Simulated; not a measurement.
# AlO (oxoaluminum) at 6 levels

Wanted: a comparison of 6 runs (U-wB97M-V/3-21G, UBLYP/3-21G, UPBE0/3-21G, UCCSDT/6-31G, UCCSDTQ/6-31G, UCCSD(T)/6-31G) of AlO (oxoaluminum). 

The results are computed with an electronic-structure code.

74 further runs of the same task are left out: 3 that didn't finish, 71 set aside as unsound or not needed.

## (1) The molecule

The species is AlO (2 atoms), meant as a doublet with charge 0. As SMILES, `[O]=[Al]`. The Al2–O1 distance was set to 1.963 Å, away from the relaxed value.

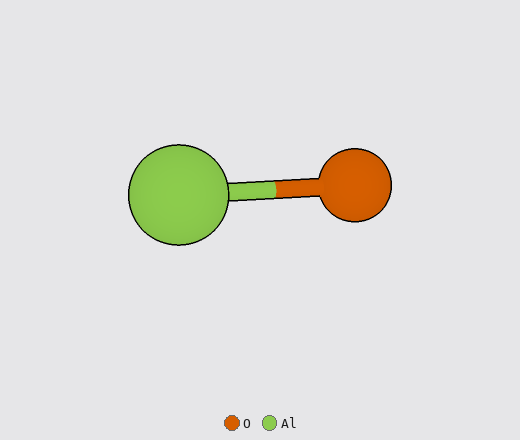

The structure, seen from a chosen angle (oxygen orange, aluminium green).

## (2) A single-point energy at U-wB97M-V/3-21G (run 1)

Input file run.yaml:

```yaml
crystal:
  periodic: [false, false, false]
  atoms:
    - {symbol: O, position_ang: [0.000000, 0.000000, -0.392550]}
    - {symbol: Al, position_ang: [0.000000, 0.000000, 1.570050]}
basis:
  gaussian: {orbitals: 3-21G.json}
total_charge: 0
magnetization: {spin_polarized: true, initial_magnetization: 1}
hamiltonian: {xc: {name: wB97M-V}}
accuracy: high
```

The basis set 3-21G is read from a file made from the Basis Set Exchange's data (not shown).

Run with:

```sh
$ dft run run.yaml --threads 1 --pin off --max-ram 2610MiB --events-out events.jsonl --progress --plain --runs-dir runs
```

The log of the run:

```text
Warning: RAYON_NUM_THREADS=1 ignored (pool sized by the plan → 1); use --threads N
Functional definition: wB97M-V
  name "wB97M-V"
  parameter omega = 0.3/bohr
  parameter cx = 0.15
  parameter cx01 = 1.007
  parameter cx10 = 0.259
  parameter css00 = 0.443
  parameter css04 = -1.437
  parameter css10 = -4.535
  parameter css20 = -3.390
  parameter css43 = 4.278
  parameter cos00 = 1.000
  parameter cos10 = 1.358
  parameter cos20 = 2.924
  parameter cos21 = -8.812
  parameter cos60 = -1.390
  parameter cos61 = 9.142
  parameter b = 6.0
  parameter c = 0.01
  gx(w, u) = 1 - cx + cx01*u + cx10*w
  gss(w, u) = css00 + css04*u^4 + css10*w + css20*w^2 + css43*w^4*u^3
  gos(w, u) = cos00 + cos10*w + (cos20 + cos21*u)*w^2 + (cos60 + cos61*u)*w^6
  exchange = spin_sum(e_x_unif_sr(omega)*gx(b97_w, b97_u_x)) + cx*exact_x_sr(omega) + exact_x_lr(omega)
  correlation = spin_sum(e_c_pw_mod_same_spin*gss(b97_w, b97_u_same))
      + integral(e_c_pw_mod_opposite_spin*gos(b97_w_opposite, b97_u_opposite)) + vv10(b, c)
403 factors; integrals over basis functions are off by at most 5.6e-9 eV
146 factors; integrals over basis functions are off by at most 2.7e-9 eV
mean field evaluation 1: about -8582.8771 eV, gradient 4.3e1 eV
mean field evaluation 2: about -8475.3527 eV, gradient 1.2e2 eV
mean field evaluation 4: about -8592.8475 eV, gradient 3.1e0 eV
mean field evaluation 8: about -8593.0666 eV, gradient 3.4e-1 eV
mean field evaluation 16: about -8593.0680 eV, gradient 2.8e-3 eV
mean field evaluation 32: about -8593.1026 eV, gradient 4.4e-1 eV
mean field evaluation 64: about -8593.2412 eV, gradient 1.9e0 eV
mean field -8593.50921858 eV, -315.8056388929 hartree, gradient 8.6e-9 eV, S^2 0.756803; 4 other end points of the search recorded, 0 dependent functions left out
reference -8593.50922141 eV, -315.8056389970 hartree; 11, 10 occupied and 11, 12 virtual orbitals, 403 factors
Total energy: -8593.50922141 eV, -315.8056389970 hartree
```

Wall time 13 s (1 thread of AMD EPYC 9R45 (Zen 5), shared host); peak memory 0.38 GiB.

## (3) A single-point energy at UBLYP/3-21G (run 2)

Input file run.yaml:

```yaml
crystal:
  periodic: [false, false, false]
  atoms:
    - {symbol: O, position_ang: [0.000000, 0.000000, -0.392550]}
    - {symbol: Al, position_ang: [0.000000, 0.000000, 1.570050]}
basis:
  gaussian:
    orbitals: 3-21G.json
hamiltonian:
  xc: {name: BLYP}
magnetization:
  spin_polarized: true
  initial_magnetization: 1
accuracy: high
```

The basis set 3-21G is read from a file made from the Basis Set Exchange's data (not shown).

Run with:

```sh
$ dft run run.yaml --threads 1 --pin off --max-ram 2610MiB --events-out events.jsonl --progress --plain --runs-dir runs
```

The log of the run:

```text
Warning: RAYON_NUM_THREADS=1 ignored (pool sized by the plan → 1); use --threads N
Functional definition: BLYP
  name "BLYP"
  parameter beta = 0.0042
  parameter a = 0.04918
  parameter b = 0.132
  parameter c = 0.2533
  parameter d = 0.349
  exchange = b88_x(beta = beta)
  correlation = lyp_c(a = a, b = b, c = c, d = d)
403 factors; integrals over basis functions are off by at most 5.6e-9 eV
mean field evaluation 1: about -8579.3149 eV, gradient 5.4e1 eV
mean field evaluation 2: about -8355.6530 eV, gradient 1.4e2 eV
mean field evaluation 4: about -8585.2504 eV, gradient 4.0e1 eV
mean field evaluation 8: about -8594.0694 eV, gradient 1.4e-1 eV
mean field evaluation 16: about -8594.0669 eV, gradient 8.6e-5 eV
mean field evaluation 32: about -8594.1499 eV, gradient 4.5e-2 eV
mean field evaluation 64: about -8594.0779 eV, gradient 9.0e-1 eV
mean field -8594.15009888 eV, -315.8291908096 hartree, gradient 2.6e-8 eV, S^2 0.759248; 4 other end points of the search recorded, 0 dependent functions left out
reference -8594.15013332 eV, -315.8291920753 hartree; 11, 10 occupied and 11, 12 virtual orbitals, 403 factors
Total energy: -8594.15013332 eV, -315.8291920753 hartree
```

Run time: 1.6 s. Hardware: 1 thread of AMD EPYC 9R45 (Zen 5), shared host.

Run 3 isn't shown in full; the table further down has it.

## (4) A single-point energy at UCCSDT/6-31G (run 4)

Input file run.yaml:

```yaml
crystal:
  periodic: [false, false, false]
  atoms:
    - {symbol: O, position_ang: [0.000000, 0.000000, -0.392550]}
    - {symbol: Al, position_ang: [0.000000, 0.000000, 1.570050]}
basis:
  gaussian: {orbitals: 6-31G}
magnetization: {spin_polarized: true, initial_magnetization: 1}
correlation: {method: ccsdt, frozen_orbitals: {Al: 5, O: 1}}
accuracy: high
scf: {omitted_lower_state_checks: [cluster_reference, increment]}
```

Run with:

```sh
$ dft run run.yaml --threads 1 --pin off --max-ram 2610MiB --events-out events.jsonl --progress --plain --runs-dir runs
```

The log of the run:

```text
Warning: RAYON_NUM_THREADS=1 ignored (pool sized by the plan → 1); use --threads N
[... 23 lines left out ...]
6 core orbitals not correlated: weight in the atoms' cores, before any rotation towards them, 1.000 or more for the frozen orbitals, at most 0.000 for the correlated occupied ones
[... 38 lines left out ...]
Total energy: -8621.84501011 eV, -316.8469600252 hartree
Checks for a lower state left out: cluster_reference, increment
```

Run time: 1.1 s. Hardware: 1 thread of AMD EPYC 9R45 (Zen 5), shared host.

Run 5 isn't shown in full; the table further down has it.

## (5) A single-point energy at UCCSD(T)/6-31G (run 6)

Input file job.yaml:

```yaml
crystal:
  periodic: [false, false, false]
  atoms:
    - {symbol: O, position_ang: [0.000000, 0.000000, -0.392550]}
    - {symbol: Al, position_ang: [0.000000, 0.000000, 1.570050]}
basis:
  gaussian:
    orbitals: 6-31G
scf:
  omitted_lower_state_checks: [cluster_reference, increment]
accuracy: high
magnetization:
  spin_polarized: true
  initial_magnetization: 1
correlation:
  method: ccsd_t
  frozen_orbitals: {Al: 5, O: 1}
```

Run with:

```sh
$ dft run job.yaml --threads 1 --pin off --max-ram 2610MiB --events-out events.jsonl --progress --plain --runs-dir runs
```

The log of the run:

```text
Warning: RAYON_NUM_THREADS=1 ignored (pool sized by the plan → 1); use --threads N
[... 23 lines left out ...]
6 core orbitals not correlated: weight in the atoms' cores, before any rotation towards them, 1.000 or more for the frozen orbitals, at most 0.000 for the correlated occupied ones
[... 30 lines left out ...]
Total energy: -8621.83240495 eV, -316.8464967941 hartree
Checks for a lower state left out: cluster_reference, increment
```

Run time: 0.48 s. Hardware: 1 thread of AMD EPYC 9R45 (Zen 5), shared host.

## (6) Overview of the runs

| run | level | frozen core orbitals | energy (Eh) | ⟨S²⟩ | wall time |
| --- | --- | --- | --- | --- | --- |
| 1 | U-wB97M-V/3-21G | – | -315.805639 | 0.757 | 13 s |
| 2 | UBLYP/3-21G | – | -315.829192 | 0.759 | 1.6 s |
| 3 | UPBE0/3-21G | – | -315.637456 | 0.757 | 1.5 s |
| 4 | UCCSDT/6-31G | 6 | -316.846960 | 0.759 | 1.1 s |
| 5 | UCCSDTQ/6-31G | 6 | -316.847401 | 0.759 | 25 s |
| 6 | UCCSD(T)/6-31G | 6 | -316.846497 | 0.759 | 0.48 s |

## (7) Outcome

| quantity | value |
| --- | --- |
| run 6: total energy | -316.84650 Eh |
| run 6: correlation energy (6 core orbitals frozen) | -137.3 mEh |
| run 6: (T) correction | -2.62 mEh |
| run 6: ⟨S²⟩ of the reference determinant | 0.759 |
| run 6: T1 diagnostic | 0.025 |

**Reading.** Totals of different functionals can't be ranked against each other. All runs together took 42 s, the longest 25 s.
